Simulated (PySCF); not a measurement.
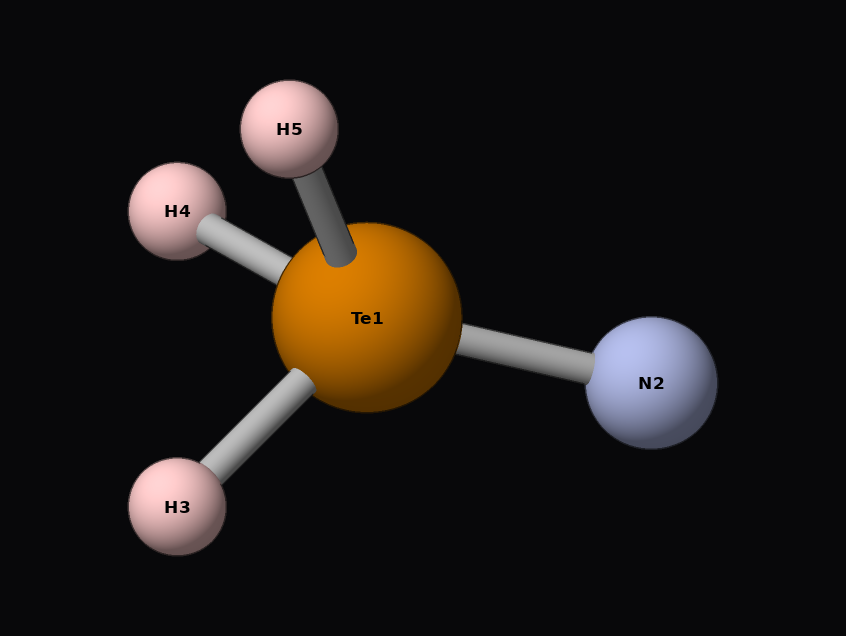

The questions are on atomic polar tensor charges. The computed structure is the end point of a PBE0/def2-TZVP with core potentials optimisation. Properties computed with RKS-based PBE0, Te def2-TZVP with ECP28, N def2-TZVP, H def2-TZVP; scalar-relativistic core potentials; density fitting (PySCF 2.14.0).

Give the atomic polar tensor charges atom by atom.

| atom | value (e) |
| --- | --- |
| Te1 | 1.22 |
| N2 | −0.51 |
| H3 | −0.24 |
| H4 | −0.24 |
| H5 | −0.24 |

The PySCF run behind this (5 atoms in its input) needed 28 s of wall time on 4 threads (processor not recorded).
